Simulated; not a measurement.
**Run report: WS₂, Wannier-function calculation**

The run: Wannier-function calculation of WS₂ (slab, 6 atoms in the cell). Method and program: DFT, PBE, plane waves, PAW.

The geometry comes from this level: r2scan-rvv10.

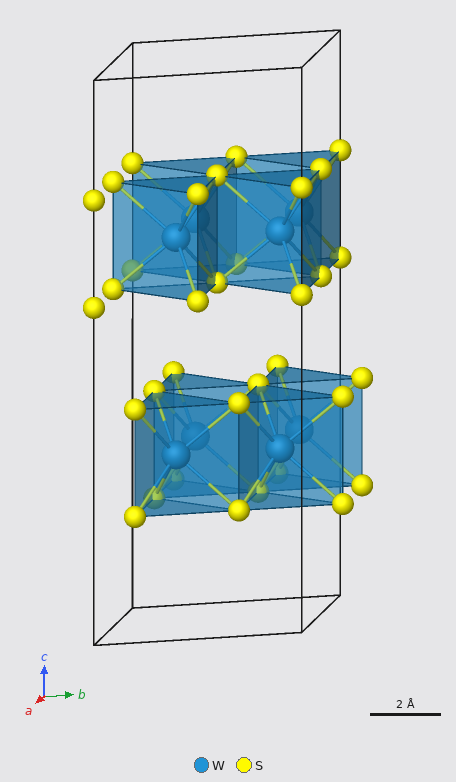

Fig. 1: The structure (polyhedral view of the 2 × 2 repeat of the cell, with the vacuum cut short, seen slightly off an axis; polyhedra are completed across the faces of the cell).

## Input
```yaml
crystal:
  lattice:
    - [3.1709046617, 0.0, 0.0]
    - [-1.5854523309, 2.74608399, 0.0]
    - [0.0, 0.0, 43.9001414432]
  atoms:
    - { symbol: W, position: [0.3333333333, 0.6666666667, 0.2467731771] }
    - { symbol: S, position: [0.6666666667, 0.3333333333, 0.2823409134] }
    - { symbol: S, position: [0.6666666667, 0.3333333333, 0.211185727] }
    - { symbol: W, position: [0.3333333333, 0.6666666667, 0.3910379797] }
    - { symbol: S, position: [0.0, 0.0, 0.4266254298] }
    - { symbol: S, position: [0.0, 0.0, 0.3554702434] }
  periodic: [true, true, false]
kpoints:
  mp_grid: { grid: [9, 9, 1] }
  band_path:
    path:
      - [0, 0, 0]
      - [0.5, 0, 0]
      - [0.3333333333333, 0.3333333333333, 0]
      - [0, 0, 0]
    npoints: 10
hamiltonian:
  xc: pbe
scf:
  occupations: { method: fixed }
  n_extra_bands: 6
output:
  forces: false
  stress: false
  eigenvalues: true
  wannier:
    kmesh: [6, 6, 1]
    projections: [{ species: W, l: d, shell: 5 }, { species: S, l: p, shell: 3 }]
    minimise: true
    write_hr: true
    conv_tol: 1.0e-08
    max_iter: 3
```

Machine: 4 threads of Intel Xeon @ 2.50GHz (Skylake/Cascade Lake), 12 GiB of memory available, shared host.

Launch command:
```bash
dft run input.yaml --threads 4 --pin off --max-ram 5529MiB --backend cpu --events-out ev --progress --plain --runs-dir out
```

## Log
```
Error: invalid value for `output.wannier.max_iter`: must be ≥ 5; got 3
```

## What the run reported

| quantity | value |
| --- | --- |
| outcome | refused by the program |

## Diagnosis

Some settings of this run were drawn to be unusual or wrong. The program refused the input: “invalid value for `output.wannier.max_iter`: must be ≥ 5; got 3”

Time and hardware: the run behind this (6 atoms in its input) lasted 0.11 s of wall time on 4 threads of Intel Xeon Platinum 8259CL (Skylake/Cascade Lake). The machine was shared, and the program was a development build.
